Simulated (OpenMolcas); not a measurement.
# CH5BO2 (SMILES COBO): methods side by side

CH5BO2: 9 atoms, total charge 0, spin state singlet. SMILES: `COBO`. The shape is that of a PBE0-D4/def2-TZVP optimisation. This is one conformer, not always the lowest.

Quantity: the HOMO–LUMO gap, in eV. The values are calculated.

```csv
level,kind,program,value (eV),CPU time
HF/cc-pVDZ,Hartree–Fock,OpenMolcas,17.49,10 s
SVWN5/cc-pVDZ,LDA,OpenMolcas,7.06,39 s
BLYP/cc-pVDZ,GGA,OpenMolcas,7.15,48 s
M06-L/cc-pVDZ,meta-GGA,OpenMolcas,8.01,56 s
TPSS/cc-pVDZ,meta-GGA,OpenMolcas,7.48,60 s
r2SCAN/cc-pVDZ,meta-GGA,OpenMolcas,7.95,58 s
B3LYP/cc-pVDZ,global hybrid,OpenMolcas,9.26,46 s
PBE0/cc-pVDZ,global hybrid,OpenMolcas,9.81,53 s
```

The values span 7.06 to 17.49 eV. Orbital gaps aren't excitation energies; they tend to grow with the share of exact exchange. Times are those of the runs behind each value, whatever else they computed, on shared processors: orders of magnitude only.

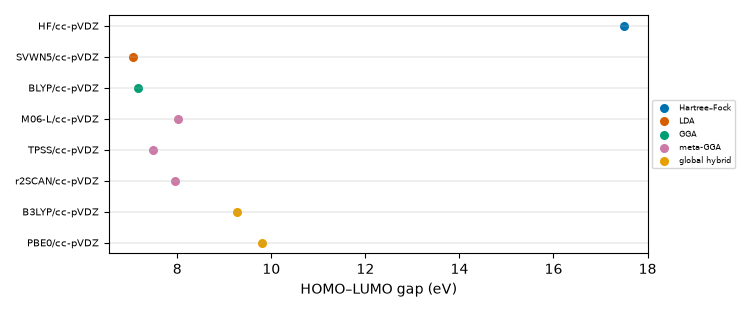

The values of the table, level by level.

Hardware for the timed runs behind this: one thread of AMD EPYC 7R43 (Zen 3). The hosts were shared with other jobs.
